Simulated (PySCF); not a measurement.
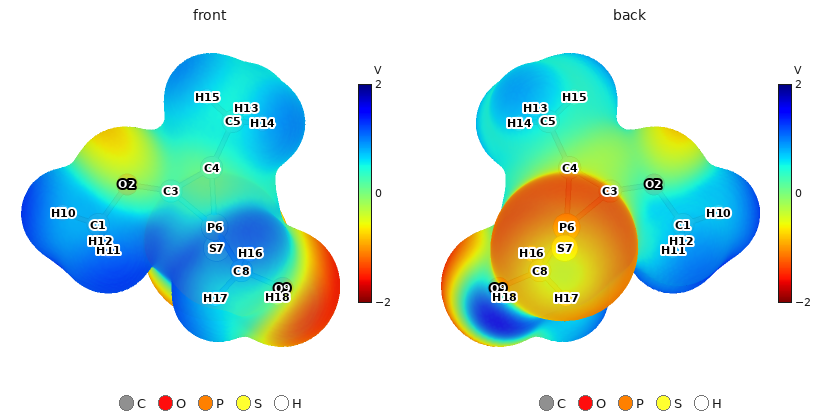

Figure 1: C₅H₉O₂PS. The electrostatic potential painted on the density surface at 0.002 e/bohr³, seen from the front and from behind; the colour scale runs from red (negative) to blue (positive).

Geometry: GFN2-xTB.

Computed with PySCF 2.14.0, PBE0/pcSseg-1, SCF density, gas phase, non-relativistic.

The calculation's input:

```
{"job": {"kind": "nmr", "xc": "PBE0", "basis": "pcSseg-1"}, "charge": 0, "multiplicity": 1}
C      2.415971    -1.492829    -0.042216
O      2.144868    -0.104495     0.045053
C      0.871370     0.215216     0.191551
C      0.067872     1.286845     0.327622
C      0.087128     2.760711     0.374093
P     -0.829628    -0.279238     0.559517
S     -1.532720    -1.066246     2.193413
C     -1.737412    -0.879512    -0.977183
O     -3.102083    -0.891242    -0.736888
H      3.497921    -1.598630     0.000094
H      2.041452    -1.901155    -0.986094
H      1.957650    -2.030246     0.793073
H     -0.317262     3.112728     1.322568
H     -0.524856     3.177844    -0.425358
H      1.111294     3.114245     0.267555
H     -1.540827    -0.200907    -1.810090
H     -1.352707    -1.885264    -1.221809
H     -3.266790    -1.331505     0.113444
```

Command:

```sh
OMP_NUM_THREADS=1 python probes_run.py task.json out
```

Where is the surface potential most negative and most positive?

The most negative region (about −1.5 V, or −35 kcal/mol for a unit charge) lies over O9, the most positive (about +1.3 V, or +30 kcal/mol for a unit charge) over C1 and H18. O9 is a likely acceptor of a hydrogen bond.

How polar is the molecule by this calculation?

Its dipole moment is 4.23 D.

Time and hardware: the PBE0/pcSseg-1 NMR shielding run behind this (18 atoms in its input) took 40 s on one thread of AMD EPYC 9R45, with a peak memory of 0.96 GiB. The host was shared, so the time is rough.
